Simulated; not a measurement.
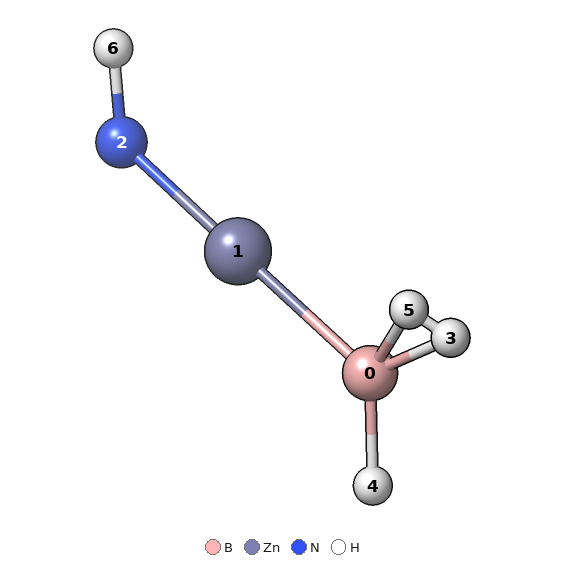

The picture shows the input geometry. Atoms are numbered from 0, in the order of the input.

Input file:

```yaml
crystal:
  periodic: [false, false, false]
  atoms:
    - {symbol: B, position_ang: [-1.639185, -0.353707, 0.936320]}
    - {symbol: Zn, position_ang: [0.097134, 0.017345, -0.058396]}
    - {symbol: N, position_ang: [1.643579, 0.329137, -0.951982]}
    - {symbol: H, position_ang: [-1.661363, -0.853652, 2.025928]}
    - {symbol: H, position_ang: [-2.713951, -0.085907, 0.477315]}
    - {symbol: H, position_ang: [-1.223325, -0.559787, 1.988504]}
    - {symbol: H, position_ang: [2.564785, 0.160426, -0.582763]}
basis:
  gaussian: {orbitals: def2-SVP}
hamiltonian: {xc: pbe, dispersion: d4}
relax: {f_tol: 0.03, max_steps: 250}
```

It was started with:

```sh
dft run in.yaml --threads 2 --pin off --events-out ev --progress --plain --max-ram 4352MiB
```

Output (its end):

```
mean field -50632.54617931 eV, -1860.7117521172 hartree, gradient 9.0e-6 eV, S^2 0.000000; 1 other end points of the search recorded, 0 dependent functions left out
the calculation of the forces begins
reference -50632.54622482 eV, -1860.7117537897 hartree; 23, 23 occupied and 56, 56 virtual orbitals, 916 factors
Total energy: -50632.64831733 eV, -1860.7155056200 hartree
Atom 0 at    -1.183741    -0.797500    -0.077367 Å, force     0.005060     0.001705    -0.000603 eV/Å
Atom 1 at     0.385290     0.611396     1.726422 Å, force     0.003860     0.004164     0.005893 eV/Å
Atom 2 at     0.030298    -0.110224     0.059341 Å, force     0.000198    -0.003486    -0.010004 eV/Å
Atom 3 at    -1.924769    -0.875808     0.900695 Å, force    -0.004561    -0.002781    -0.000795 eV/Å
Atom 4 at    -1.515616    -1.313505    -1.134740 Å, force    -0.003456     0.000513     0.004590 eV/Å
Atom 5 at     0.630182     1.185958     3.117511 Å, force    -0.002338    -0.001554    -0.001607 eV/Å
Atom 6 at     0.646030    -0.046462    -0.756936 Å, force     0.001236     0.001439     0.002525 eV/Å
Dipole moment:     0.413564     0.237444     0.057800 e Å
```

Timing: a run of the calculation behind this (7 atoms in its input) took 78 s (wall time) on 2 threads of Arm Neoverse V2. The host was shared, and the program was a development build.
